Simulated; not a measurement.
# Zn₂SeS: zone-centre modes as displacements

Zn₂SeS, trigonal, space group P3m1 (No. 156); a = 3.879 Å and c = 12.747 Å. The arrows show how the atoms move in two of the vibrations at the zone centre; half a period later all arrows turn round. Modes computed with PBEsol by linear response (a plane-wave cutoff of 420 eV and 9 × 9 × 2 k-points), at the computed lattice constants.

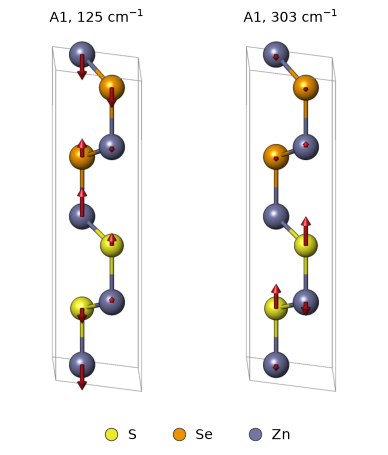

The A1 mode at 125 cm⁻¹: Zn has 59 % of the kinetic energy. It is seen in Raman scattering. The A1 mode at 303 cm⁻¹: S has 70 % of the kinetic energy. It is active in infrared absorption and Raman scattering. For polar vibrations these are the transverse frequencies; the longitudinal partner, which the crystal's own electric field lifts, lies higher.

This is a hypothetical crystal: its structure was drawn up for calculations, not measured.

The run (DFPT phonons and Raman tensors, PBEsol, Zn2SeS, 8 atoms, k-mesh 9×9×2, cutoff 420 eV) took 23 min on 8 threads of Arm Neoverse V2, shared host.
